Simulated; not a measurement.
CH₅BSi₂: geometry relaxation (part 1 of 2)

CH₅BSi₂, computed with RKS PBE-D4/STO-3G.

It belongs to a series of runs on one base structure; here: end point B relaxed. Figures and captions count atoms from 1; the log counts them from 0 in places.

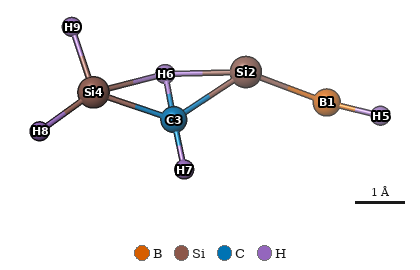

*The input geometry (ball-and-stick view, seen at a tilt; atoms are numbered from 1 in the order of the input).*

Bond lengths as drawn: B–H 1.16 Å, B–Si 1.82 Å, C–H 1.09 Å, C–Si 1.76 to 1.86 Å and H–Si 1.46 to 1.70 Å.

**Input file**
```yaml
crystal:
  periodic: [false, false, false]
  atoms:
    - { symbol: B, position_ang: [0.53147, 2.77485, -0.37343] }
    - { symbol: Si, position_ang: [-0.29006, 1.1737, -0.08105] }
    - { symbol: C, position_ang: [0.50445, -0.50538, 0.03643] }
    - { symbol: Si, position_ang: [-0.281, -2.07981, 0.16514] }
    - { symbol: H, position_ang: [1.02397, 3.78959, -0.11459] }
    - { symbol: H, position_ang: [-0.53708, -0.46312, -0.28222] }
    - { symbol: H, position_ang: [1.58826, -0.4825, 0.08206] }
    - { symbol: H, position_ang: [0.40052, -3.36168, 0.33036] }
    - { symbol: H, position_ang: [-1.726, -2.27563, 0.10514] }
basis:
  gaussian: { orbitals: STO-3G }
hamiltonian:
  xc: pbe
  dispersion: d4
relax:
  f_tol: 0.02
  max_steps: 50
```

Command:
```bash
dft run input.yaml --threads 1 --pin off --max-ram 2048MiB --backend cpu --events-out ev --progress --plain --runs-dir out
```

**Output**
```
The last accepted step is kept in [file] (removed where the run ends without a failure and the disk answers)
Engine: dft, aarch64-unknown-linux-gnu
Functional definition: PBE
  parameter kappa = 0.804
  parameter beta = 0.06672455060314922
  exchange = pbe_x(kappa = kappa, mu = beta*pi^2/3)
  correlation = pbe_c(beta = beta)
435 factors; integrals over basis functions are off by at most 1.5e-5 eV
mean field evaluation 1: about -17313.7613 eV, gradient 4.5e1 eV
mean field evaluation 2: about -17249.6506 eV, gradient 1.1e2 eV
mean field evaluation 4: about -17321.2030 eV, gradient 2.2e1 eV
mean field evaluation 8: about -17323.1639 eV, gradient 1.2e0 eV
mean field evaluation 16: about -17323.1033 eV, gradient 3.2e-4 eV
mean field -17323.10332993 eV, -636.6123053536 hartree, gradient 5.4e-5 eV, S^2 0.000000; 0 other end points of the search recorded, 0 dependent functions left out
the calculation of the forces begins
reference -17323.10335295 eV, -636.6123061997 hartree; 22, 22 occupied and 11, 11 virtual orbitals, 435 factors
relax step   1: F+E_penalty+E_count = -17323.31307170 eV  Δ(F+E_penalty+E_count) = +0.000e0 eV  max|allowed force component| = 3.737e0 eV/Å  Δτ_max = 0.0000 Å  (27 SCF iters, accepted)
these checks for a lower state are left out or cut short: starts, cluster_reference, orbital_swaps, neighbouring_geometries, increment
435 factors; integrals over basis functions are off by at most 1.5e-5 eV
mean field -17324.71876609 eV, -636.6716715378 hartree, gradient 2.1e-5 eV, S^2 0.000000; 0 other end points of the search recorded, 0 dependent functions left out
[... from here on the field's lines of each further geometry are left out, up to the last ...]
relax step   2: F+E_penalty+E_count = -17324.94290226 eV  Δ(F+E_penalty+E_count) = -1.630e0 eV  max|allowed force component| = 3.342e0 eV/Å  Δτ_max = 0.1938 Å  (35 SCF iters, accepted)
relax step   3: F+E_penalty+E_count = -17325.97403311 eV  Δ(F+E_penalty+E_count) = -1.031e0 eV  max|allowed force component| = 1.716e0 eV/Å  Δτ_max = 0.1950 Å  (29 SCF iters, accepted)
relax step   4: F+E_penalty+E_count = -17326.66456479 eV  Δ(F+E_penalty+E_count) = -6.905e-1 eV  max|allowed force component| = 1.794e0 eV/Å  Δτ_max = 0.1950 Å  (29 SCF iters, accepted)
relax step   5: F+E_penalty+E_count = -17327.23924821 eV  Δ(F+E_penalty+E_count) = -5.747e-1 eV  max|allowed force component| = 1.649e0 eV/Å  Δτ_max = 0.1949 Å  (36 SCF iters, accepted)
relax step   6: F+E_penalty+E_count = -17327.56526360 eV  Δ(F+E_penalty+E_count) = -3.260e-1 eV  max|allowed force component| = 1.535e0 eV/Å  Δτ_max = 0.1965 Å  (29 SCF iters, accepted)
relax step   7: F+E_penalty+E_count = -17327.73646198 eV  Δ(F+E_penalty+E_count) = -1.712e-1 eV  max|allowed force component| = 1.627e0 eV/Å  Δτ_max = 0.1697 Å  (30 SCF iters, accepted)
relax step   8: F+E_penalty+E_count = -17327.88403124 eV  Δ(F+E_penalty+E_count) = -1.476e-1 eV  max|allowed force component| = 4.055e-1 eV/Å  Δτ_max = 0.1991 Å  (28 SCF iters, accepted)
relax step   9: F+E_penalty+E_count = -17327.92203574 eV  Δ(F+E_penalty+E_count) = -3.800e-2 eV  max|allowed force component| = 5.764e-1 eV/Å  Δτ_max = 0.1110 Å  (30 SCF iters, accepted)
relax step  10: F+E_penalty+E_count = -17327.95630244 eV  Δ(F+E_penalty+E_count) = -3.427e-2 eV  max|allowed force component| = 2.583e-1 eV/Å  Δτ_max = 0.0926 Å  (29 SCF iters, accepted)
relax step  11: F+E_penalty+E_count = -17327.96925685 eV  Δ(F+E_penalty+E_count) = -1.295e-2 eV  max|allowed force component| = 8.010e-1 eV/Å  Δτ_max = 0.1958 Å  (29 SCF iters, accepted)
relax step  12: F+E_penalty+E_count = -17328.02126214 eV  Δ(F+E_penalty+E_count) = -5.201e-2 eV  max|allowed force component| = 4.644e-1 eV/Å  Δτ_max = 0.1998 Å  (31 SCF iters, accepted)
relax step  13: F+E_penalty+E_count = -17328.04203124 eV  Δ(F+E_penalty+E_count) = -2.077e-2 eV  max|allowed force component| = 2.486e-1 eV/Å  Δτ_max = 0.1983 Å  (29 SCF iters, accepted)
relax step  14: F+E_penalty+E_count = -17328.05020942 eV  Δ(F+E_penalty+E_count) = -8.178e-3 eV  max|allowed force component| = 7.243e-1 eV/Å  Δτ_max = 0.1948 Å  (29 SCF iters, accepted)
relax step  15: F+E_penalty+E_count = -17328.06962220 eV  Δ(F+E_penalty+E_count) = -1.941e-2 eV  max|allowed force component| = 4.727e-1 eV/Å  Δτ_max = 0.1476 Å  (28 SCF iters, accepted)
relax step  16: F+E_penalty+E_count = -17328.10938643 eV  Δ(F+E_penalty+E_count) = -3.976e-2 eV  max|allowed force component| = 3.846e-1 eV/Å  Δτ_max = 0.1924 Å  (29 SCF iters, accepted)
relax step  17: F+E_penalty+E_count = -17328.16879920 eV  Δ(F+E_penalty+E_count) = -5.941e-2 eV  max|allowed force component| = 5.347e-1 eV/Å  Δτ_max = 0.1970 Å  (30 SCF iters, accepted)
relax step  18: F+E_penalty+E_count = -17328.24049313 eV  Δ(F+E_penalty+E_count) = -7.169e-2 eV  max|allowed force component| = 7.575e-1 eV/Å  Δτ_max = 0.1905 Å  (29 SCF iters, accepted)
relax step  19: F+E_penalty+E_count = -17328.35018618 eV  Δ(F+E_penalty+E_count) = -1.097e-1 eV  max|allowed force component| = 6.003e-1 eV/Å  Δτ_max = 0.1951 Å  (29 SCF iters, accepted)
relax step  20: F+E_penalty+E_count = -17328.50526992 eV  Δ(F+E_penalty+E_count) = -1.551e-1 eV  max|allowed force component| = 6.817e-1 eV/Å  Δτ_max = 0.1953 Å  (28 SCF iters, accepted)
relax step  21: F+E_penalty+E_count = -17328.70637123 eV  Δ(F+E_penalty+E_count) = -2.011e-1 eV  max|allowed force component| = 8.017e-1 eV/Å  Δτ_max = 0.1960 Å  (29 SCF iters, accepted)
relax step  22: F+E_penalty+E_count = -17328.94414958 eV  Δ(F+E_penalty+E_count) = -2.378e-1 eV  max|allowed force component| = 7.344e-1 eV/Å  Δτ_max = 0.1954 Å  (29 SCF iters, accepted)
relax step  23: F+E_penalty+E_count = -17329.19432137 eV  Δ(F+E_penalty+E_count) = -2.502e-1 eV  max|allowed force component| = 4.856e-1 eV/Å  Δτ_max = 0.1919 Å  (30 SCF iters, accepted)
relax step  24: F+E_penalty+E_count = -17329.33733329 eV  Δ(F+E_penalty+E_count) = -1.430e-1 eV  max|allowed force component| = 3.404e-1 eV/Å  Δτ_max = 0.1924 Å  (29 SCF iters, accepted)
relax step  25: F+E_penalty+E_count = -17329.41693608 eV  Δ(F+E_penalty+E_count) = -7.960e-2 eV  max|allowed force component| = 4.662e-1 eV/Å  Δτ_max = 0.1950 Å  (29 SCF iters, accepted)
relax step  26: F+E_penalty+E_count = -17329.49803509 eV  Δ(F+E_penalty+E_count) = -8.110e-2 eV  max|allowed force component| = 8.640e-1 eV/Å  Δτ_max = 0.1951 Å  (28 SCF iters, accepted)
relax step  27: F+E_penalty+E_count = -17329.59230398 eV  Δ(F+E_penalty+E_count) = -9.427e-2 eV  max|allowed force component| = 1.477e0 eV/Å  Δτ_max = 0.1940 Å  (29 SCF iters, accepted)
relax step  28: F+E_penalty+E_count = -17329.80372794 eV  Δ(F+E_penalty+E_count) = -2.114e-1 eV  max|allowed force component| = 1.839e0 eV/Å  Δτ_max = 0.1945 Å  (34 SCF iters, accepted)
relax step  29: F+E_penalty+E_count = -17330.20502961 eV  Δ(F+E_penalty+E_count) = -4.013e-1 eV  max|allowed force component| = 1.242e0 eV/Å  Δτ_max = 0.1940 Å  (34 SCF iters, accepted)
relax step  30: F+E_penalty+E_count = -17330.53743486 eV  Δ(F+E_penalty+E_count) = -3.324e-1 eV  max|allowed force component| = 7.978e-1 eV/Å  Δτ_max = 0.1948 Å  (27 SCF iters, accepted)
relax step  31: F+E_penalty+E_count = -17330.81036595 eV  Δ(F+E_penalty+E_count) = -2.729e-1 eV  max|allowed force component| = 6.647e-1 eV/Å  Δτ_max = 0.1948 Å  (29 SCF iters, accepted)
relax step  32: F+E_penalty+E_count = -17331.15382286 eV  Δ(F+E_penalty+E_count) = -3.435e-1 eV  max|allowed force component| = 6.562e-1 eV/Å  Δτ_max = 0.1951 Å  (28 SCF iters, accepted)
relax step  33: F+E_penalty+E_count = -17331.53195082 eV  Δ(F+E_penalty+E_count) = -3.781e-1 eV  max|allowed force component| = 5.869e-1 eV/Å  Δτ_max = 0.1951 Å  (26 SCF iters, accepted)
relax step  34: F+E_penalty+E_count = -17331.72021674 eV  Δ(F+E_penalty+E_count) = -1.883e-1 eV  max|allowed force component| = 9.478e-1 eV/Å  Δτ_max = 0.1953 Å  (27 SCF iters, accepted)
relax step  35: F+E_penalty+E_count = -17331.81304663 eV  Δ(F+E_penalty+E_count) = -9.283e-2 eV  max|allowed force component| = 6.840e-1 eV/Å  Δτ_max = 0.1962 Å  (27 SCF iters, accepted)
relax step  36: F+E_penalty+E_count = -17331.84105793 eV  Δ(F+E_penalty+E_count) = -2.801e-2 eV  max|allowed force component| = 3.013e-1 eV/Å  Δτ_max = 0.0933 Å  (27 SCF iters, accepted)
relax step  37: F+E_penalty+E_count = -17331.79223223 eV  Δ(F+E_penalty+E_count) = +4.883e-2 eV  max|allowed force component| = 8.276e-1 eV/Å  Δτ_max = 0.1708 Å  (31 SCF iters, rejected (line search))
relax step  38: F+E_penalty+E_count = -17331.85139474 eV  Δ(F+E_penalty+E_count) = -1.034e-2 eV  max|allowed force component| = 5.663e-2 eV/Å  Δτ_max = 0.0548 Å  (26 SCF iters, accepted)
relax step  39: F+E_penalty+E_count = -17331.85192062 eV  Δ(F+E_penalty+E_count) = -5.259e-4 eV  max|allowed force component| = 2.611e-2 eV/Å  Δτ_max = 0.0134 Å  (21 SCF iters, accepted)
the calculation of the forces begins
reference -17331.61438603 eV, -636.9250808963 hartree; 22, 22 occupied and 11, 11 virtual orbitals, 444 factors
relax step  40: F+E_penalty+E_count = -17331.85199146 eV  Δ(F+E_penalty+E_count) = -7.083e-5 eV  max|allowed force component| = 2.264e-3 eV/Å  Δτ_max = 0.0029 Å  (17 SCF iters, accepted)
```

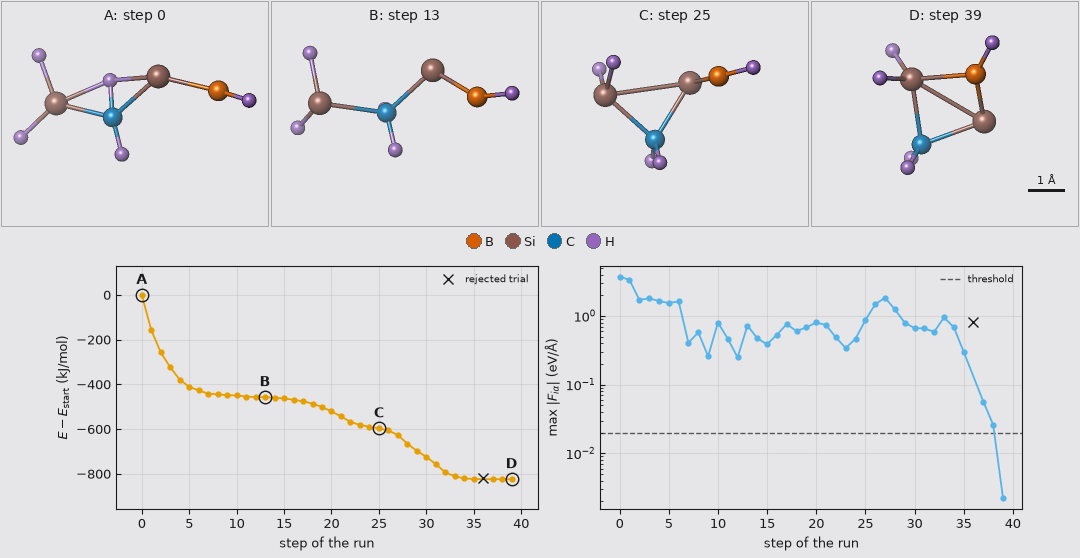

*Frames of the relaxation (ball-and-stick view, seen at a tilt) above the curves, on which the letters mark them (the first geometry is step 0 here and step 1 in the log).*

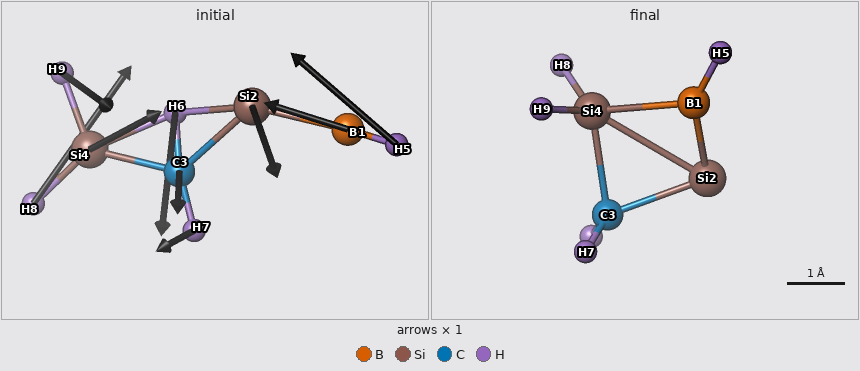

*Before (left) and after (right) the relaxation, at one scale (ball-and-stick view, seen at a tilt). The black arrows give the displacements, at true length.*

The largest move after the best rigid fit is that of H8, 3.03 Å. Largest moves by element: H 3.03 Å, Si 1.64 Å, B 1.59 Å, C 0.86 Å. Distances before and after: B1–Si4 4.952 → 2.027 Å, Si4–H6 1.697 → 2.635 Å, Si2–H6 1.668 → 2.568 Å, Si2–Si4 3.263 → 2.399 Å. New bonds form: B1–Si4 (4.95 → 2.03 Å), Si2–Si4 (3.26 → 2.40 Å). Bonds break: Si2–H6 (1.67 → 2.57 Å). Among the angles that change: H6–C3–H7 165.0° → 109.9°, Si2–C3–H6 62.5° → 115.2°, Si4–C3–H6 68.3° → 119.4°. After 39 geometry steps the energy has fallen by 823.9 kJ/mol. Largest force component: 3.7 eV/Å at the start, 0.0023 eV/Å at the end. The line search rejected the trial step at point 36 (counted from 0) and went back. (Atoms are counted from 1 in the order of the input.)

```
444 factors; integrals over basis functions are off by at most 6.6e-5 eV
mean field -17331.61436418 eV, -636.9250800935 hartree, gradient 8.1e-5 eV, S^2 0.000000; 1 other end points of the search recorded, 0 dependent functions left out
the calculation of the forces begins
reference -17331.61438603 eV, -636.9250808963 hartree; 22, 22 occupied and 11, 11 virtual orbitals, 444 factors
Total energy: -17331.85201330 eV, -636.9338135376 hartree
Atom 0 at    -0.397620     1.435130     0.259138 Å, force    -0.000841     0.000224    -0.001520 eV/Å
Atom 1 at     0.355850     0.879705    -1.290558 Å, force    -0.000612    -0.000528     0.000260 eV/Å
Atom 2 at     1.082574    -0.777436    -0.716008 Å, force     0.001529     0.002264    -0.001317 eV/Å
Atom 3 at    -0.429329    -0.583007     0.441417 Å, force     0.000916     0.000115     0.000336 eV/Å
Atom 4 at    -1.038349     2.247301     0.804308 Å, force     0.000718    -0.000314     0.000678 eV/Å
Atom 5 at     1.083496    -1.576237    -1.474331 Å, force    -0.000511    -0.000164     0.000019 eV/Å
Atom 6 at     2.030919    -0.791481    -0.154141 Å, force    -0.001983    -0.001563     0.001108 eV/Å
Atom 7 at    -1.542857    -1.497777     0.195477 Å, force     0.001102    -0.000009    -0.000250 eV/Å
Atom 8 at     0.069846    -0.766178     1.802539 Å, force    -0.000319    -0.000024     0.000687 eV/Å
Dipole moment:     0.142128    -0.187087    -0.159301 e Å
```

**Trajectory as extended XYZ (Å, eV, eV/Å), 24 of the 40 frames kept, from step=1 to step=40**
```
9
Properties=species:S:1:pos:R:3:forces:R:3 step=1 energy=-17323.31307
B     0.5315    2.7748   -0.3734    0.1463  -3.6842   0.1320
Si   -0.2901    1.1737   -0.0810   -0.7161   3.4916   0.8433
C     0.5044   -0.5054    0.0364    2.3992  -0.6536   2.5192
Si   -0.2810   -2.0798    0.1651    0.6461  -3.0123   1.2589
H     1.0240    3.7896   -0.1146   -0.4605   0.7968   0.0326
H    -0.5371   -0.4631   -0.2822   -3.0962   2.6723  -3.7367
H     1.5883   -0.4825    0.0821    0.6962  -0.5403  -1.0160
H     0.4005   -3.3617    0.3304    0.2174   0.3698   0.0206
H    -1.7260   -2.2756    0.1051    0.1676   0.5599  -0.0540
9
Properties=species:S:1:pos:R:3:forces:R:3 step=3 energy=-17325.97403
B     0.6972    2.5898   -0.3351    0.2283   0.8660   0.2511
Si   -0.3828    1.2466    0.1184   -0.3259  -0.1245   0.9040
C     0.4578   -0.4932    0.1048   -0.8600  -0.7844   0.8964
Si   -0.2637   -2.1150    0.3064   -0.1926   0.0635   1.1628
H     0.9082    3.7827   -0.1479   -0.1882  -1.1732  -0.3574
H    -0.5403   -0.3200   -0.6299    1.4730   1.0197  -1.7163
H     1.5691   -0.5403   -0.0084   -0.4980   0.2253  -0.9797
H     0.4723   -3.3592    0.3530    0.2112  -0.0529  -0.1570
H    -1.7032   -2.2216    0.1066    0.1522  -0.0394  -0.0039
9
Properties=species:S:1:pos:R:3:forces:R:3 step=4 energy=-17326.66456
B     0.6977    2.5648   -0.3122    0.1132   0.5031   0.3312
Si   -0.4020    1.2472    0.1969   -0.0837  -0.3865   0.6054
C     0.4302   -0.5055    0.1381   -0.9500   0.0721  -0.9968
Si   -0.2873   -2.1166    0.4212   -0.0531  -0.1496   1.1502
H     0.8967    3.7455   -0.1665   -0.0728  -0.6574  -0.3280
H    -0.4428   -0.2466   -0.7821    1.7937   0.2715  -0.1166
H     1.5354   -0.5339   -0.0705   -0.7478   0.2062  -0.3228
H     0.4867   -3.3547    0.3373    0.0007   0.2345  -0.2662
H    -1.7002   -2.2301    0.1056   -0.0002  -0.0938  -0.0565
9
Properties=species:S:1:pos:R:3:forces:R:3 step=6 energy=-17327.56526
B     0.7066    2.5126   -0.1670   -0.0484   0.4656   0.1085
Si   -0.4212    1.2091    0.3601    0.2269  -0.1354   0.1894
C     0.3222   -0.5256    0.0361   -0.7993   1.2732  -1.5355
Si   -0.3458   -2.0975    0.7463    0.1715  -0.5458  -0.8048
H     0.8886    3.6841   -0.2685    0.0695  -0.2592  -0.1072
H    -0.1689   -0.2322   -1.0436    0.6977  -1.1548   1.5001
H     1.4168   -0.4972   -0.1192   -0.0509  -0.0017   0.1733
H     0.4863   -3.2180    0.2040   -0.2909   0.4012   0.2363
H    -1.6701   -2.2652    0.1197    0.0240  -0.0430   0.2399
```

The PBE-D4/STO-3G relaxation behind this (9 atoms in its input) took 73 s of wall time on one thread of Arm Neoverse V1. The host was shared with other jobs. The program was a development build.
